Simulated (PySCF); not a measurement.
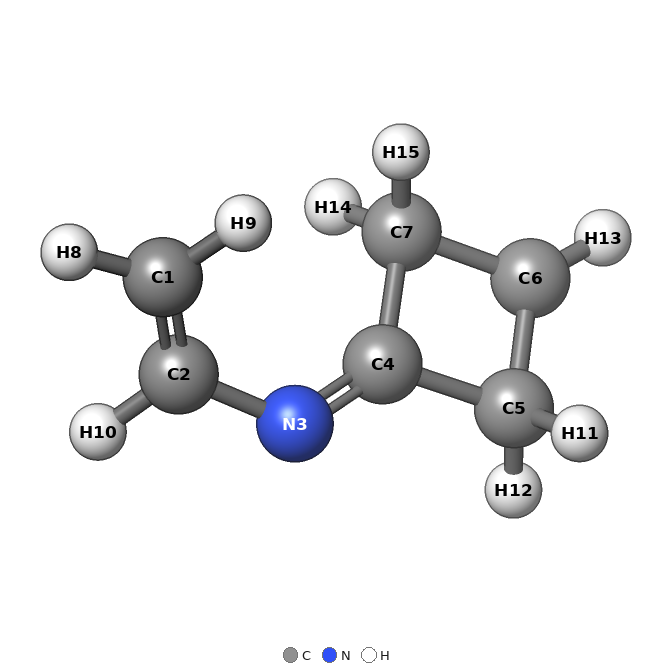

State: neutral, doublet. Computed geometry: GFN2-xTB optimisation. No frequency run is at hand to confirm it as a minimum. Computed with UKS B3LYP, pcH-1 on C H N, non-relativistic (PySCF 2.14.0). Fermi-contact and spin-dipolar terms alone, no spin-orbit part.

Question: Which nucleus has the largest dipolar (anisotropic) hyperfine coupling?

Answer: 13C at C6: principal values −81.8, −80.4, 162.2 MHz.

List the isotropic and dipolar parts for the nuclei with the largest dipolar parts, one of each equivalent set.

```tsv
atom	isotope	a_iso (MHz)	dipolar part (MHz)
C6	13C	98.3	−81.8, −80.4, 162.2
H13	1H	−64.3	−38.8, −0.3, 39.0
H15	1H	121.4	−4.8, −4.0, 8.8
H11	1H	121.8	−4.8, −3.9, 8.7
H12	1H	116.4	−4.6, −3.6, 8.2
H14	1H	114.2	−4.5, −3.6, 8.1
C5	13C	−35.3	−2.9, 0.7, 2.2
C7	13C	−36.1	−2.8, 0.5, 2.3
```

Time and hardware: the PySCF run behind this (15 atoms in its input) took 51 s (wall time) on one thread of Arm Neoverse V1, with a peak memory of 0.95 GiB. The host was shared with other jobs.
